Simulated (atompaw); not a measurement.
**Mn: a PAW (atompaw) potential and its near relatives**

One potential is built and tested. Then a few of its settings are changed, to learn what that costs or gains.

Program: atompaw 4.2.0.5. Reference atom: LDA (PW92), scalar-relativistic, spherical and spin-unpolarised. All values are calculated.

3 further runs of the same task are left out: 2 that didn't finish, 1 set aside as unsound or not needed.

**1. The design**

Typed settings, in words:

* element: manganese (Mn, Z = 25)
* type: PAW
* frozen core: [Ar]
* valence charge: 7
* reference configuration: 3d5 4s1.75 4p0 (charge +0.25)
* partial waves: 4s (bound): rc 3.00 bohr; 4s channel at 4.1 Ry: rc 2.05 bohr; 4p (bound, empty): rc 3.00 bohr; 4p channel at 0.9 Ry: rc 3.00 bohr; 3d (bound): rc 1.55 bohr; 3d channel at -0.47 Ry: rc 1.55 bohr
* local potential: troulliermartins scheme with l = 3 at 1 Ry, radius 2.80 bohr
* core correction: smooth core density matched at 2.00 bohr
* augmentation charge: sinc compensation charge, radius 2.35 bohr; PAW radius 3.00 bohr; waves and projectors: custom polynom vanderbiltortho

An earlier all-electron run gives the scale for the radii.

All-electron outer shells of the reference configuration (LDA (PW92), scalar-relativistic, ld1.x):

```csv
shell,level (eV),outermost node (bohr),outermost maximum (bohr)
3s,-87.34,0.34,0.74
3p,-56.42,0.31,0.75
3d,-8.92,–,0.75
4s,-6.91,1.05,2.44
4p,-2.84,1.16,3.22
```

**2. Generation of the first potential**

Input file Mn.input:

```
Mn 25
LDA-PW scalarrelativistic loggrid 1500 logderivrange -3 5 201
4 4 3 0 0 0
4 0 1.75
4 1 0
3 2 5
0 0 0
c
c
c
v
c
c
v
v
2
3.00 2.35 2.80 2.00
y
4.1
n
y
0.9
n
y
-0.47
n
custom polynom vanderbiltortho sinc
3 1 troulliermartins
3.00
2.05
3.00
3.00
1.55
1.55
PWSCFOUT
UPFDX 0.0125d0 UPFXMIN -7.d0 UPFZMESH 25.d0
END
```

Started as:

```sh
$ atompaw < Mn.input > Mn.log
```

The output, the file Mn (summary file):

```text
 Completed calculations for Mn (AE)

 Exchange-correlation type: LDA, Perdew-Wang correlation

 Radial integration grid is logarithmic 
 r0 =   3.3078265E-04 h =   8.2695663E-03   n =      1500 rmax =   8.0000000E+01

 Scalar relativistic calculation

 AEatom converged in  31 iterations
   nz     =  25.00
   delta  =       5.439942656222E-17

 All Electron Orbital energies:         
  n  l      occupancy      energy
  1  0      2.0000000E+00 -4.7160732E+02
  2  0      2.0000000E+00 -5.4690586E+01
  3  0      2.0000000E+00 -6.4192112E+00
  4  0      1.7500000E+00 -5.0812385E-01
  2  1      6.0000000E+00 -4.6426835E+01
  3  1      6.0000000E+00 -4.1469983E+00
  4  1      0.0000000E+00 -2.0849836E-01
  3  2      5.0000000E+00 -6.5585037E-01

 Total energy
   Total                    :    -2312.17136188802669

 ---
 Completed calculations for Mn (SC)

 Exchange-correlation type: LDA, Perdew-Wang correlation

 Radial integration grid is logarithmic 
 r0 =   3.3078265E-04 h =   8.2695663E-03   n =      1500 rmax =   8.0000000E+01

 Scalar relativistic calculation

 SCatom converged in   1 iterations
   nz     =  25.00
   delta  =       9.019639605882E-17

 Valence Electron Orbital energies:         
  n  l      occupancy      energy
   4  0      1.7500000E+00 -5.0812385E-01
   4  1      0.0000000E+00 -2.0849836E-01
   3  2      5.0000000E+00 -6.5585037E-01

 Total energy
   Total                    :    -2312.17136188517588
   Valence                  :     -119.21713016983171

 PAW parameters: 
       lmax =            2
         rc =    3.0008714927452780     
        irc =         1103
   rc_shape =    2.3609296202587382     
    rc_vloc =    2.8087475578055199     
    rc_core =    2.0009837288953629     
   Vloc: Norm-conserving Troullier-Martins with l= 3;e=   1.0000E+00
   Projector type: polynomial pseudization + Vanderbilt ortho.
   Sinc^2 compensation charge shape zeroed at   2.3609E+00

 Number of basis functions     6
 No.   n  nodes  l      Energy         Cp coeff         Occ
  1    4    3    0   -0.5081239E+00  0.7734840E+01  0.1750000E+01
  2  999    4    0    0.4100000E+01  0.1208455E+01  0.0000000E+00
  3    4    2    1   -0.2084984E+00  0.5824974E+03  0.0000000E+00
  4  999    3    1    0.9000000E+00  0.7609255E+01  0.0000000E+00
  5    3    0    2   -0.6558504E+00  0.1075996E+04  0.5000000E+01
  6  999    1    2   -0.4700000E+00  0.9338452E+02  0.0000000E+00

 Eigenvalues of overlap operator (in the basis of projectors):
    1        8.41984249E-02
    2        2.64832324E-01
    3        5.29366882E-01
    4        3.40513264E+01
    5        6.51590865E+02
    6        3.45480532E+03

 Orbital leakage outside PAW augmentation regions
   orb  is_core?  %out_of_sphere
   1 0    T           0.00
   2 0    T           0.00
   3 0    T           0.00
   4 0    F          43.54
   2 1    T           0.00
   3 1    T           0.03
   4 1    F          71.38
   3 2    F           2.72

 Summary of PAW energies
   Total valence energy     :   -119.21713204370921
   Smooth energy            :     14.52876250406986
   One center               :   -133.74589454777907
   Smooth kinetic           :     18.20394752890871
   Vloc energy              :     -1.84781095924956
   Smooth exch-corr         :     -4.69707648725007
   One-center xc            :    -94.66160620904465
```

Wall time 1.8 s (1 thread, shared host).

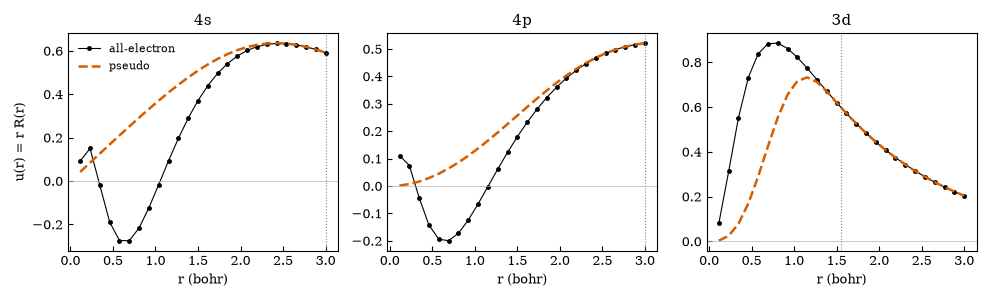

Bound waves of the atom and their pseudo partners (4s, 4p, 3d), with the matching radii dotted. The curves join 26 sampled radii, too few to resolve the innermost nodes.

**3. Logarithmic derivatives**

Taken from the files of the generation run. The phase is arctan(r·u′/u) with u = r·R, unwrapped, with energies in Ry. A pole is an energy at which the radial function vanishes at the test radius. The pseudo phase is shifted by a multiple of π to meet the all-electron one at the reference energy. Levels narrower than the energy grid can be missing from the poles. The last column is the largest difference on the grid between −1 and +1 Ry.

```tsv
channel	radius (bohr)	reference (Ry)	poles AE	poles PS	window around the reference with phases within 0.05 rad (Ry)	largest difference near zero (rad)
s	3.00	-0.51	0.59	0.59	the whole range	0.001
p	3.00	-0.21	1.39	1.39, 3.19	below 2.6	0.000
d	3.00	-0.66	-0.58, 2.83	-0.58, 2.89	below 4.4	0.009
```

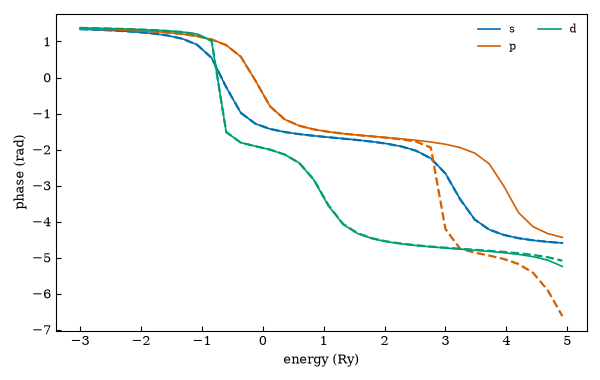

All-electron (solid) and pseudo (dashed) phases against energy.

**4. Cutoff and ghost test in a Bessel basis**

This step uses the generator's waves and projectors in a separate script. Basis: spherical Bessel functions vanishing at 20 bohr, q² up to the cutoff; potential fixed at the reference.

All-electron valence levels (Ry): 4s -0.5081, 4p -0.2085, 3d -0.6559. The lowest levels of each channel (Ry) by cutoff; the last column sums, over occupied levels, occupation times the distance from the level at 400 Ry. A positive value at high cutoff is not a bound level.

```
cutoff (Ry)     s #1     p #1     d #1    f #1  Σ f·Δε (mRy)
          8  -0.5081  -0.2085  -0.0012  0.0733        3273.4
         12  -0.5081  -0.2085  -0.0170  0.0733        3194.2
         21  -0.5081  -0.2085  -0.4894  0.0733         832.4
         30  -0.5081  -0.2085  -0.6317  0.0733         120.8
         40  -0.5081  -0.2085  -0.6538  0.0733          10.3
         45  -0.5081  -0.2085  -0.6539  0.0733           9.8
         50  -0.5081  -0.2085  -0.6542  0.0733           8.5
         70  -0.5081  -0.2085  -0.6557  0.0733           1.0
         90  -0.5081  -0.2085  -0.6557  0.0733           0.6
        400  -0.5081  -0.2085  -0.6559  0.0733           0.0
```

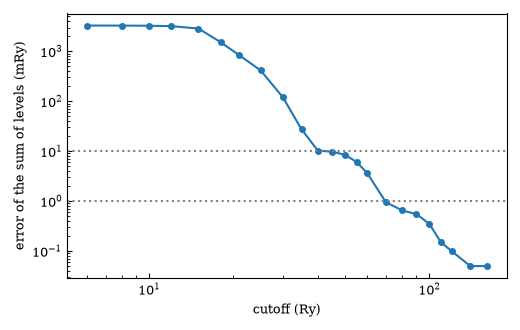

Occupation-weighted error of the valence levels against the cutoff; the dotted lines mark 10 and 1 mRy.

The sum stays within 10 mRy from 45 Ry and within 1 mRy from 70 Ry. The sum leaves out empty levels, which can need more. Ghost test: no level below the all-electron spectrum of its channel (s, p, d, f tested).

**5. Now with waves 3d channel at -0.17 Ry: rc 1.55 bohr**

Mn.input: that of step 2 with these lines changed.

```diff
@@ -24,3 +24,3 @@
 y
--0.47
+-0.17
 n
```

Started as:

```sh
$ atompaw < Mn.input > Mn.log
```

Output in the file Mn (summary file):

```text
 Completed calculations for Mn (AE)

 Exchange-correlation type: LDA, Perdew-Wang correlation

 Radial integration grid is logarithmic 
 r0 =   3.3078265E-04 h =   8.2695663E-03   n =      1500 rmax =   8.0000000E+01

 Scalar relativistic calculation

 AEatom converged in  31 iterations
   nz     =  25.00
   delta  =       5.439942656222E-17

[... all-electron levels as in step 2 ...]

 Total energy
   Total                    :    -2312.17136188802669

 ---
 Completed calculations for Mn (SC)

 Exchange-correlation type: LDA, Perdew-Wang correlation

 Radial integration grid is logarithmic 
 r0 =   3.3078265E-04 h =   8.2695663E-03   n =      1500 rmax =   8.0000000E+01

 Scalar relativistic calculation

 SCatom converged in   1 iterations
   nz     =  25.00
   delta  =       9.019639605882E-17

 Valence Electron Orbital energies:         
  n  l      occupancy      energy
   4  0      1.7500000E+00 -5.0812385E-01
   4  1      0.0000000E+00 -2.0849836E-01
   3  2      5.0000000E+00 -6.5585037E-01

 Total energy
   Total                    :    -2312.17136188517588
   Valence                  :     -119.21713016983171

 PAW parameters: 
       lmax =            2
         rc =    3.0008714927452780     
        irc =         1103
   rc_shape =    2.3609296202587382     
    rc_vloc =    2.8087475578055199     
    rc_core =    2.0009837288953629     
   Vloc: Norm-conserving Troullier-Martins with l= 3;e=   1.0000E+00
   Projector type: polynomial pseudization + Vanderbilt ortho.
   Sinc^2 compensation charge shape zeroed at   2.3609E+00

 Number of basis functions     6
 No.   n  nodes  l      Energy         Cp coeff         Occ
  1    4    3    0   -0.5081239E+00  0.7734840E+01  0.1750000E+01
  2  999    4    0    0.4100000E+01  0.1208455E+01  0.0000000E+00
  3    4    2    1   -0.2084984E+00  0.5824974E+03  0.0000000E+00
  4  999    3    1    0.9000000E+00  0.7609255E+01  0.0000000E+00
  5    3    0    2   -0.6558504E+00  0.1415635E+03  0.5000000E+01
  6  999    1    2   -0.1700000E+00  0.1158870E+03  0.0000000E+00

 Eigenvalues of overlap operator (in the basis of projectors):
    1        8.41984249E-02
    2        5.29366882E-01
    3        1.62565055E+00
    4        3.40513264E+01
    5        5.96415736E+02
    6        6.51590865E+02

 Orbital leakage outside PAW augmentation regions
   orb  is_core?  %out_of_sphere
   1 0    T           0.00
   2 0    T           0.00
   3 0    T           0.00
   4 0    F          43.54
   2 1    T           0.00
   3 1    T           0.03
   4 1    F          71.38
   3 2    F           2.72

 Summary of PAW energies
   Total valence energy     :   -119.21713204371588
   Smooth energy            :     14.52876250406698
   One center               :   -133.74589454778285
   Smooth kinetic           :     18.20394752890871
   Vloc energy              :     -1.84781095925243
   Smooth exch-corr         :     -4.69707648725007
   One-center xc            :    -94.66160620904465
```

Wall time 1.9 s (1 thread, shared host).

Compared with the first run, the loose cutoff stays at 45 Ry and there is no bound ghost.

**6. Results**

Cutoffs, loose and tight: the cutoffs (Ry, on a coarse ladder) from which the occupation-weighted sum of valence levels, in a spherical-Bessel basis at the reference potential, stays within 10 and 1 mRy of its value at 400 Ry; empty and scattering waves don't count. The number of plane waves in a given cell goes as the cutoff to the power 3/2; it is given for the loose cutoff, relative to the first potential. The phase difference is the largest within 1 Ry of zero, over the channels with partial waves.

| change | outcome | cutoff, loose | cutoff, tight | plane waves, relative | bound ghosts | phase difference near zero (rad) | lowest overlap eigenvalue (Bessel basis) |
| --- | --- | --- | --- | --- | --- | --- | --- |
| first potential | generated | 45 Ry | 70 Ry | 1.00 | none | 0.009 | 0.382 |
| waves 3d channel at -0.17 Ry: rc 1.55 bohr | generated | 45 Ry | 70 Ry | 1.00 | none | 0.005 | 0.382 |

In words: 

The first potential by itself. The potential is of middling hardness: the looser tolerance needs 45 Ry. The slowest occupied level is 3d: taken alone it needs 60 Ry to come within 1 mRy, against 6 Ry or less for 4s. The Bessel-basis test finds no level below the valence levels. Near zero energy the phases of the channels with partial waves agree within 0.009 rad.
